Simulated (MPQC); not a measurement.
# [B2H4]− (SMILES B[BH2-]) at 5 levels

We compute a comparison of 5 runs (UHF/STO-3G, UHF/6-31+G*, UHF/6-31G**, UHF/def2-SVP, UPBE0/def2-SVP) of [B2H4]−. 

The results are computed with MPQC 2.3.1.

2 further runs of the same task are left out: 1 that didn't finish, 1 set aside as unsound or not needed.

## Step 1: The molecule

The species is [B2H4]− (6 atoms), meant as a doublet with charge -1. SMILES: `B[BH2-]`. The coordinates come from a GFN2-xTB relaxation.

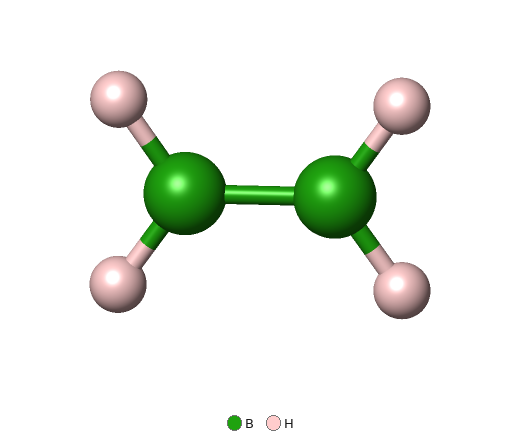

The structure, seen from a chosen angle (boron green, hydrogen pink).

## Step 2: Energy and gradient at UHF/STO-3G (run 1)

run.in

```
% emacs should use -*- KeyVal -*- mode
molecule<Molecule>: (
   symmetry = c1
   unit = bohr
   { atoms geometry } = {
      B  [ -0.32418252    -1.45773473    -0.04781007 ]
      B  [ 0.31996843     1.46208110     0.05164621 ]
      H  [ -1.09687263    -2.71903243     1.74045666 ]
      H  [ -0.13211075    -2.80698029    -1.92880566 ]
      H  [ 1.08791533     2.71264516    -1.74873366 ]
      H  [ 0.14530104     2.80902119     1.93324652 ]
   }
)
basis<GaussianBasisSet>: (
   name = "STO-3G"
   molecule = $:molecule
   basisdir = "."
   puream = yes
)
mpqc: (
   checkpoint = no
   savestate = no
   restart = no
   do_energy = yes
   do_gradient = yes
   optimize = no
   mole<UHF>: (
      molecule = $:molecule
      basis = $:basis
      total_charge = -1
      multiplicity = 2
      memory = 1000000000
      print_evals = yes
      print_npa = yes
      maxiter = 120
      value_accuracy = 1e-08
      guess_wavefunction<ExtendedHuckelWfn>: (
         molecule = $:molecule
         total_charge = -1
         multiplicity = 2
         basis<GaussianBasisSet>: (
            name = "STO-3G"
            molecule = $:molecule
         )
      )
   )
)
```

The basis set STO-3G is read from a file made from the Basis Set Exchange's data (not shown).

The run is started by

```console
$ mpqc run.in > run.out
```

What it wrote:

```text
MPQC: Massively Parallel Quantum Chemistry
[...]
  USCF::init: total charge = -1
[...]
  iter     1 energy =  -38.7379590579 delta = 9.49190e-01
[...]
  <S^2>      = 0.754177
  total scf energy =  -50.8613822717
[...]
Value of the MolecularEnergy:  -50.8613822717
  Gradient of the MolecularEnergy:
      1    0.0052919201
      2    0.0225482090
      3    0.0009212254
      4   -0.0058420180
      5   -0.0215561164
      6    0.0001190496
      7   -0.0106108557
      8   -0.0196425579
      9    0.0220677639
     10    0.0015741444
     11   -0.0211567401
     12   -0.0239173192
[...]
      symmetry = c1
[...]
      nbasis = 14
[...]
    nalpha = 8
    nbeta = 7
[...]
```

Run time: 0.14 s. Hardware: 1 thread of Arm Neoverse V1, shared host.

## Step 3: Energy and forces at UHF/6-31+G(d) (spherical functions) (run 2)

input.in

```
molecule<Molecule>: (
    symmetry = c1
    unit = angstrom
    { atoms geometry } = {
        B  [ -0.171550      -0.771400      -0.025300 ]
        B  [ 0.169320       0.773700       0.027330 ]
        H  [ -0.580440      -1.438850       0.921010 ]
        H  [ -0.069910      -1.485390      -1.020680 ]
        H  [ 0.575700       1.435470      -0.925390 ]
        H  [ 0.076890       1.486470       1.023030 ]
    }
)
basis<GaussianBasisSet>: (
    name = "6-31+G*"
    molecule = $:molecule
    basisdir = "."
    puream = yes
)
mpqc: (
    checkpoint = no
    savestate = no
    restart = no
    do_energy = yes
    do_gradient = yes
    optimize = no
    mole<UHF>: (
        molecule = $:molecule
        basis = $:basis
        total_charge = -1
        multiplicity = 2
        memory = 1000000000
        print_evals = yes
        print_npa = yes
        maxiter = 120
        value_accuracy = 1e-08
        guess_wavefunction<UHF>: (
            molecule = $:molecule
            total_charge = -1
            multiplicity = 2
            memory = 1000000000
            value_accuracy = 1e-3
            basis<GaussianBasisSet>: (
                name = "STO-3G"
                molecule = $:molecule
            )
        )
    )
)
```

The basis set 6-31+G* is read from a file made from the Basis Set Exchange's data (not shown).

The run is started by

```console
$ mpqc -o input.out input.in
```

What it wrote:

```text
MPQC: Massively Parallel Quantum Chemistry
[...]
      USCF::init: total charge = -1
[...]
      iter     1 energy =  -50.1612094530 delta = 3.83595e-01
[...]
  <S^2>      = 0.754901
  total scf energy =  -51.6335930376
[...]
Value of the MolecularEnergy:  -51.6335930376
  Gradient of the MolecularEnergy:
      1    0.0097787068
      2    0.0430292279
      3    0.0016166159
      4   -0.0101081116
      5   -0.0424587305
      6   -0.0009020359
      7   -0.0006715295
      8   -0.0029457414
      9   -0.0004520351
     10   -0.0007248146
     11   -0.0032796299
     12   -0.0001288569
[...]
      symmetry = c1
[...]
      nbasis = 44
[...]
    nalpha = 8
    nbeta = 7
[...]
```

Run time: 4.2 s. Hardware: 1 thread of Arm Neoverse V1, shared host; peak memory 0.14 GiB.

Runs 3 to 4 aren't shown in full; the table further down has their settings and results.

## Step 4: Energy and gradient at UPBE0/def2-SVP (run 5)

input.in

```
molecule<Molecule>: (
   symmetry = c1
   unit = angstrom
   { atoms geometry } = {
      B  [ -0.171550 -0.771400 -0.025300 ]
      B  [ 0.169320 0.773700 0.027330 ]
      H  [ -0.580440 -1.438850 0.921010 ]
      H  [ -0.069910 -1.485390 -1.020680 ]
      H  [ 0.575700 1.435470 -0.925390 ]
      H  [ 0.076890 1.486470 1.023030 ]
   }
)
basis<GaussianBasisSet>: (
   name = "def2-SVP"
   molecule = $:molecule
   basisdir = "."
   puream = yes
)
mpqc: (
   checkpoint = no
   savestate = no
   restart = no
   do_energy = yes
   do_gradient = yes
   optimize = no
   mole<UKS>: (
      molecule = $:molecule
      basis = $:basis
      total_charge = -1
      multiplicity = 2
      memory = 1000000000
      print_evals = yes
      print_npa = yes
      maxiter = 120
      value_accuracy = 1e-08
      functional<SumDenFunctional>: (
         a0 = 0.25
         coefs = [ 0.75 1 ]
         funcs: [ <PBEXFunctional>: () <PBECFunctional>: () ]
      )
      integrator<RadialAngularIntegrator>: ( grid = xfine )
      guess_wavefunction<ExtendedHuckelWfn>: (
         molecule = $:molecule
         total_charge = -1
         multiplicity = 2
         basis<GaussianBasisSet>: (
            name = "STO-3G"
            molecule = $:molecule
         )
      )
   )
)
```

The basis set def2-SVP is read from a file made from the Basis Set Exchange's data (not shown).

The run is started by

```console
$ mpqc -o input.out input.in
```

What it wrote:

```text
MPQC: Massively Parallel Quantum Chemistry
[...]
  USCF::init: total charge = -1
[...]
  Integrated electron density error = -0.000537152004
  iter     1 energy =  -45.5879710576 delta = 9.33309e-02
  Integrated electron density error = -0.000215480813
  iter     2 energy =  -51.8136083143 delta = 5.17626e-02
[...]
  Integrated electron density error = 0.000000007934
  iter    21 energy =  -51.9332387958 delta = 2.96383e-08
  Integrated electron density error = 0.000000007934
  iter    22 energy =  -51.9332387958 delta = 3.48366e-08
  Integrated electron density error = 0.000000007935
  iter    23 energy =  -51.9332387958 delta = 1.46744e-08
[...]
  <S^2>      = 0.752782
  total scf energy =  -51.9332387958
[...]
  Integrated electron density error = 0.000000004831
  Total Gradient:
[...]
Value of the MolecularEnergy:  -51.9332387958
  Gradient of the MolecularEnergy:
      1    0.0070076477
      2    0.0307843112
      3    0.0012378236
      4   -0.0072903883
      5   -0.0303362728
      6   -0.0005269085
      7    0.0016090982
      8    0.0011457402
      9   -0.0053154732
     10   -0.0011123639
     11    0.0010635746
     12    0.0050215776
[...]
        symmetry = c1
[...]
        nbasis = 48
[...]
      nalpha = 8
      nbeta = 7
[...]
```

Wall time 50 s (1 thread of Arm Neoverse V1, shared host); peak memory 0.16 GiB.

## Step 5: All runs side by side

```csv
run,level,starting guess,integration grid,energy (Eh),⟨S²⟩,largest force (eV/Å),wall time
1,UHF/STO-3G,huckel STO-3G,–,-50.861382,0.754,1.644,0.14 s
2,UHF/6-31+G* (spherical functions),STO-3G,–,-51.633593,0.755,2.271,4.2 s
3,UHF/6-31G** (spherical functions),STO-3G,–,-51.621673,0.756,1.753,4.2 s
4,UHF/def2-SVP,STO-3G,–,-51.591647,0.756,1.975,3.6 s
5,UPBE0/def2-SVP,huckel STO-3G,xfine,-51.933239,0.753,1.625,50 s
```

## Step 6: Summary of results

```
                       quantity         value
            run 5: total energy  -51.93324 Eh
                    run 5: ⟨S²⟩         0.753
run 5: largest force on an atom    1.625 eV/Å
```

In run 1 the basis is minimal, so the values are rough. All runs together took 62 s, the longest 50 s.
